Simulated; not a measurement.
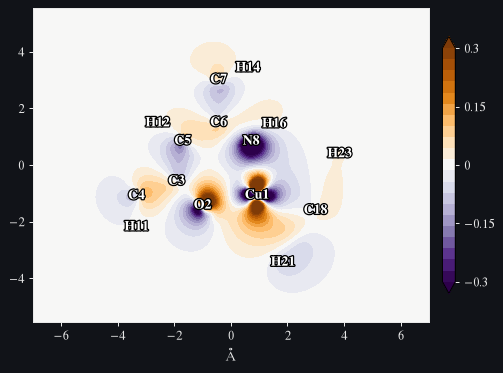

Figure. C₈H₁₄CuNO (Cu(acnac)(C3H6)) (charge +1, doublet). The LUMO (β) on the plane of atoms O2, C3 and C5 (values in Å⁻³ᐟ²; the overall sign is arbitrary).

Geometry: PBE-D4/def2-SVP.

All numbers below come from UKS PBE0-D4/def2-TZVP.

```xyz
25

Cu   -0.0829   -1.1174   -0.3714
O     1.6275   -0.3382   -0.8462
C     1.9748    0.8782   -0.7561
C     3.3259    1.2720   -1.2852
C     1.1160    1.9044   -0.2279
C    -0.2448    1.7399    0.1808
C    -0.9401    2.9429    0.7673
N    -0.8909    0.5900    0.0415
H     3.2416    2.0802   -2.0396
H     3.9388    1.6759   -0.4509
H     3.8367    0.3983   -1.7259
H     1.5250    2.9249   -0.2005
H    -0.3655    3.3543    1.6211
H    -1.9645    2.7039    1.1096
H    -1.0052    3.7468    0.0048
H    -1.8254    0.6186    0.4746
C    -0.1710   -3.1657   -0.0689
C    -1.4810   -2.7112   -0.1369
C    -2.3778   -2.4919    1.0469
H     0.3111   -3.3760    0.9023
H     0.3444   -3.5424   -0.9699
H    -1.9763   -2.7139   -1.1278
H    -3.0318   -1.6056    0.9216
H    -3.0661   -3.3608    1.1383
H    -1.8186   -2.4069    1.9987
```

What is the character of this orbital?

Its weight (Hirshfeld) is mainly on C5 (about 30 %), N8 (about 15 %), Cu1 (about 15 %), O2 (about 15 %) and C3 (about 10 %). Its energy is −8.46 eV.

Time and hardware: the PBE0-D4/def2-TZVP single point behind this (25 atoms in its input) took 43 s of wall time on 4 threads of Arm Neoverse V2. Launch command: `dft run in.yaml --threads 4 --pin off --events-out ev --progress --plain --max-ram 6963MiB`. The host was shared with other jobs. The program was a development build.
